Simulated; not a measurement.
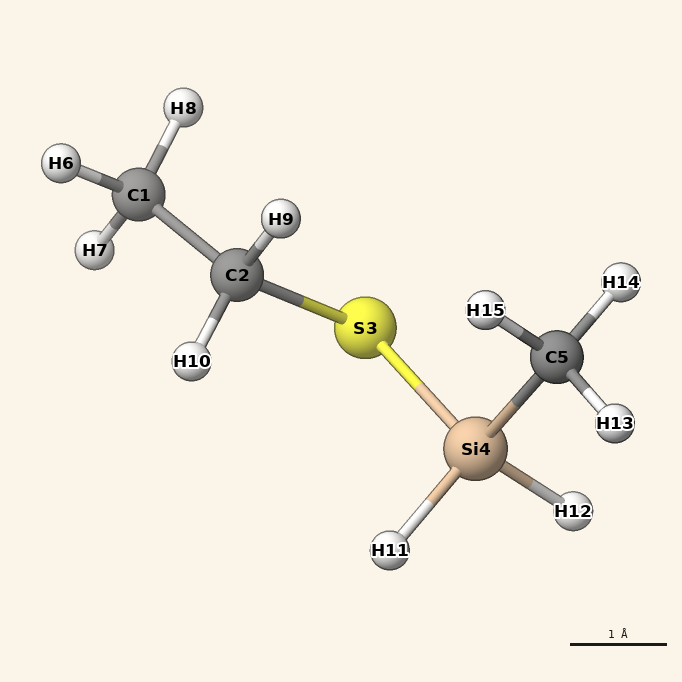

Orthographic view with a scale bar. The geometry was computed by an optimisation with PBE-D4/def2-SVP. No frequency run is at hand to confirm it as a minimum.

Give an XYZ file in the frame of the picture: x to the right, y up, z towards the viewer, origin at the mean of the atomic positions.

```xyz
15
C3H10SSi
C   -2.22   1.29  -1.01
C   -1.19   0.46  -0.25
S    0.15  -0.09  -1.41
Si   1.30  -1.35  -0.09
C    2.14  -0.40   1.30
H   -3.03   1.62  -0.32
H   -2.68   0.72  -1.83
H   -1.75   2.20  -1.44
H   -0.73   1.04   0.57
H   -1.66  -0.44   0.19
H    0.40  -2.42   0.50
H    2.31  -2.01  -0.99
H    2.75  -1.09   1.92
H    2.81   0.38   0.88
H    1.40   0.09   1.96
```

Time and hardware: the calculation behind this (15 atoms in its input) took 20 s on 2 threads of AMD EPYC 7R13. The host was shared with other jobs. The program was a development build.
